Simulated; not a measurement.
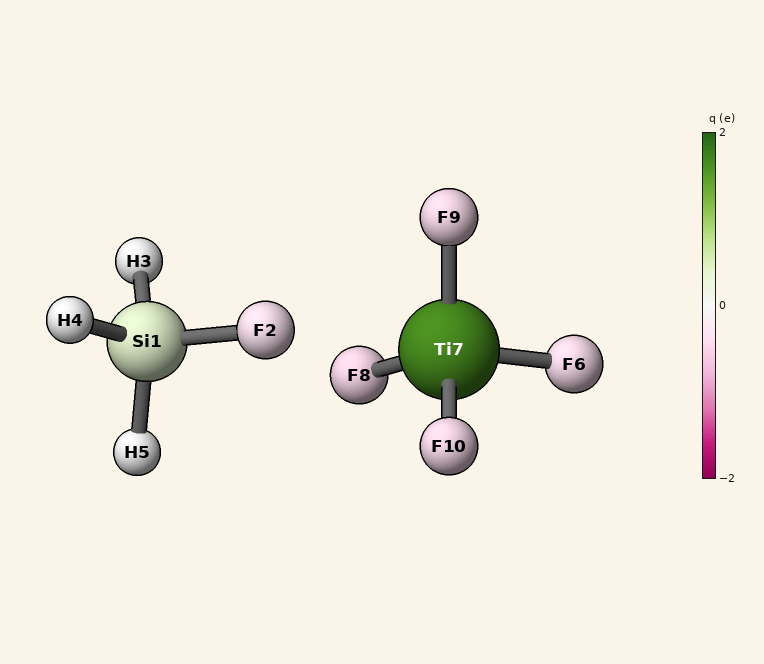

Atoms are coloured by their Mulliken charges. Charge 0, singlet. The computed structure is the end point of a PBE0-D4/def2-TZVP optimisation. Level of theory: RKS PBE0-D4/def2-TZVP.

> Which atom carries the highest charge (most positive or least negative)?

Ti7 (1.62 e).

> And the lowest?

F8 (−0.44 e).

Give the Mulliken charges atom by atom.

| atom | value (e) |
| --- | --- |
| Si1 | 0.39 |
| F2 | −0.32 |
| H3 | 0.00 |
| H4 | −0.01 |
| H5 | 0.00 |
| F6 | −0.41 |
| Ti7 | 1.62 |
| F8 | −0.44 |
| F9 | −0.42 |
| F10 | −0.42 |

Mulliken values depend strongly on the basis set and can even reverse the polarity of a bond.

The PBE0-D4/def2-TZVP vibrational analysis behind this (10 atoms in its input) took 71 s of wall time on one NVIDIA H100 GPU, with 2 threads of AMD EPYC 7R13. The host and GPU were shared, and the program was a development build.
